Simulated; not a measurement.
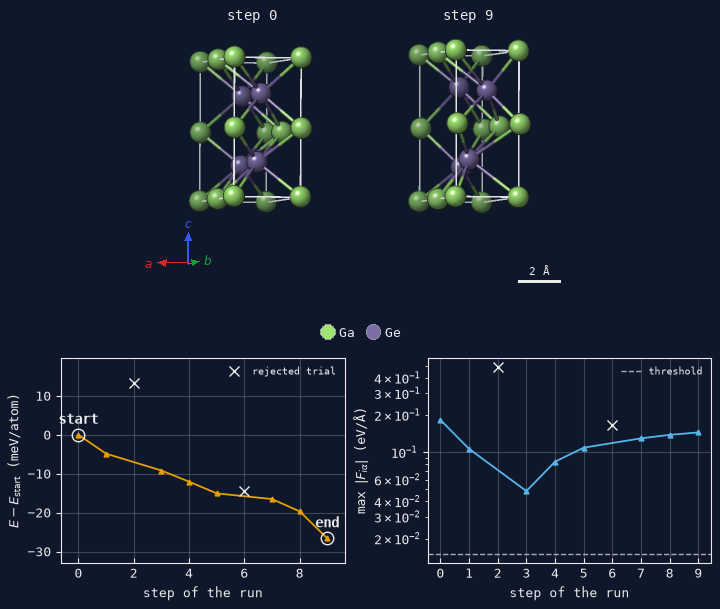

First and last geometry of a relaxation of crystalline GaGe (built on the caesium chloride_221 type) (coarse preliminary run), with the history of the run. The picture is a ball-and-stick view of the cell of the calculation, seen from a free direction.

These are results of an electronic-structure code, DFT r2SCAN, scalar-relativistic, plane waves, PAW, not measurements. Settings: plane-wave cutoff 500 eV; k-point mesh 8 × 4 × 4; occupations gaussian; smearing width 0.1 eV; no spin polarisation; cell and atoms relaxed; force threshold 0.015 eV/Å; at most 120 steps.

Did the run converge, and what did it change?

The run was cut off at its time limit before the relaxation converged, so the last structure is only a point on the way. The largest move relative to the cell is that of a Ge atom, 0.37 Å roughly along +a. By element the largest moves are Ge 0.37 Å, Ga 0.22 Å. The volume changes by −1.5 %, with a 3.357 → 3.147 Å (−6.2 %), b 6.648 → 6.645 Å (−0.1 %), c 6.768 → 7.115 Å (+5.1 %), β 90.3° → 89.9°, γ 88.7° → 90.8°. Among the contacts that change: Ga–Ge 2.797 → 3.138 Å, Ga–Ge 2.917 → 3.246 Å, Ga–Ge 2.908 → 3.209 Å, Ga–Ge 2.966 → 3.210 Å. Among the angles between lasting bonds that change: Ga–Ge–Ga 109.1° → 130.0°, Ga–Ge–Ga 112.6° → 130.1°, Ga–Ge–Ga 111.7° → 129.1°. The space group stays P1 (No. 1). The energy falls by 26.6 meV per atom in 7 accepted moves (9 points after the start). Largest force component: 0.18 eV/Å at the start, 0.14 eV/Å at the end. The pressure goes from −0.92 to −0.11 GPa. The line search rejected the trial steps at points 2, 6 of the run.

```json
{"step": "0", "E − E(0), meV/atom": "0.00", "largest force component, eV/Å": "0.1827", "pressure, GPa": "-0.92", "volume, Å³/atom": "18.878", "note": ""}
{"step": "1", "E − E(0), meV/atom": "-4.84", "largest force component, eV/Å": "0.1065", "pressure, GPa": "0.44", "volume, Å³/atom": "18.411", "note": ""}
{"step": "2", "E − E(0), meV/atom": "13.42", "largest force component, eV/Å": "0.4900", "pressure, GPa": "5.55", "volume, Å³/atom": "17.185", "note": "rejected"}
{"step": "3", "E − E(0), meV/atom": "-9.17", "largest force component, eV/Å": "0.0485", "pressure, GPa": "0.79", "volume, Å³/atom": "18.256", "note": ""}
{"step": "4", "E − E(0), meV/atom": "-12.03", "largest force component, eV/Å": "0.0840", "pressure, GPa": "1.00", "volume, Å³/atom": "18.158", "note": ""}
{"step": "5", "E − E(0), meV/atom": "-15.04", "largest force component, eV/Å": "0.1090", "pressure, GPa": "-0.41", "volume, Å³/atom": "18.561", "note": ""}
{"step": "6", "E − E(0), meV/atom": "-14.50", "largest force component, eV/Å": "0.1652", "pressure, GPa": "-1.30", "volume, Å³/atom": "18.863", "note": "rejected"}
{"step": "7", "E − E(0), meV/atom": "-16.50", "largest force component, eV/Å": "0.1297", "pressure, GPa": "-0.48", "volume, Å³/atom": "18.587", "note": ""}
{"step": "8", "E − E(0), meV/atom": "-19.67", "largest force component, eV/Å": "0.1384", "pressure, GPa": "-0.24", "volume, Å³/atom": "18.547", "note": ""}
{"step": "9", "E − E(0), meV/atom": "-26.62", "largest force component, eV/Å": "0.1448", "pressure, GPa": "-0.11", "volume, Å³/atom": "18.598", "note": ""}
```

Cost: the r2SCAN cell relaxation behind this (8 atoms in its input) was stopped at its time limit after 14 min of wall time on one thread of Intel Xeon 6975P-C (Granite Rapids), with a peak memory of 1 GiB. Command: `dft run input.yaml --threads 1 --pin off --max-ram 2560MiB --backend cpu --events-out ev --progress --plain --runs-dir out`. The host was shared, so the time is rough. The program was a development build.
